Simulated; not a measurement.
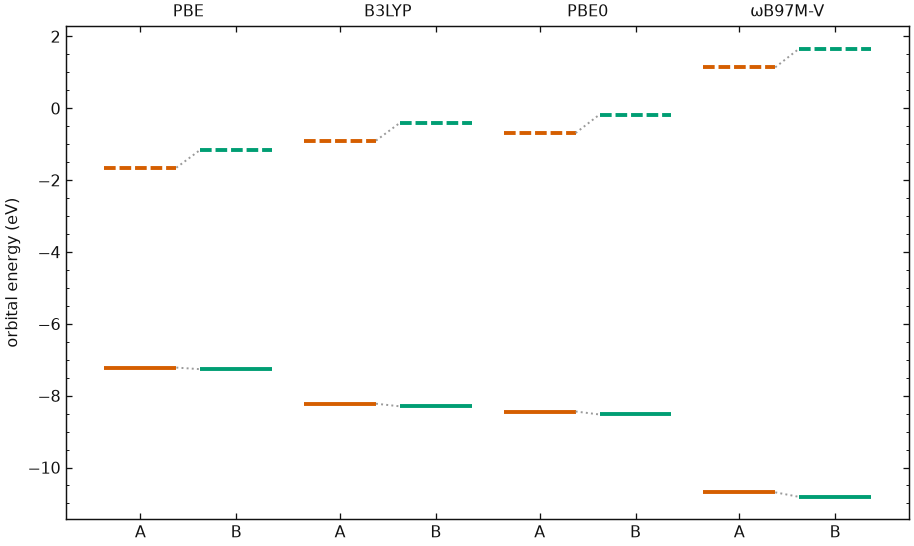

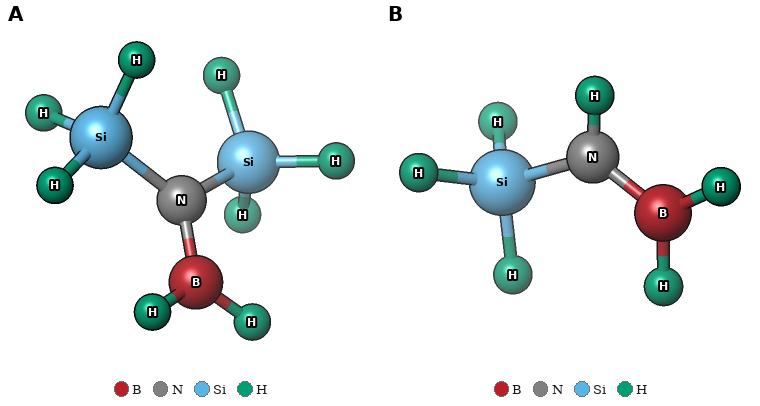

One change: A, BSi₂NH₈ (SMILES BN([SiH3])[SiH3]), becomes B, BSiNH₆ (SMILES BN[SiH3]). SiH₃ on N is replaced by H. HOMO (solid) and LUMO (dashed) computed in def2-TZVPP at PBE0-D4/def2-TZVP geometries, both minima by their frequencies, gas phase. Empty levels above zero depend strongly on the basis.

Q: What does the change do to HOMO and LUMO?

A: PBE: the HOMO falls by 0.04 eV, the LUMO rises by 0.50 eV, and the separation goes from 5.57 to 6.11 eV. B3LYP: the HOMO falls by 0.07 eV, the LUMO rises by 0.50 eV, and the separation goes from 7.32 to 7.89 eV. PBE0: the HOMO falls by 0.08 eV, the LUMO rises by 0.52 eV, and the separation goes from 7.75 to 8.35 eV. ωB97M-V: the HOMO falls by 0.13 eV, the LUMO rises by 0.52 eV, and the separation goes from 11.83 to 12.48 eV.

Q: Do the functionals agree on the effect?

A: They agree on the direction for both levels; the HOMO shift lies between −0.13 and −0.04 eV and the LUMO shift between 0.50 and 0.52 eV, while the separations themselves differ by up to 6.4 eV between functionals.
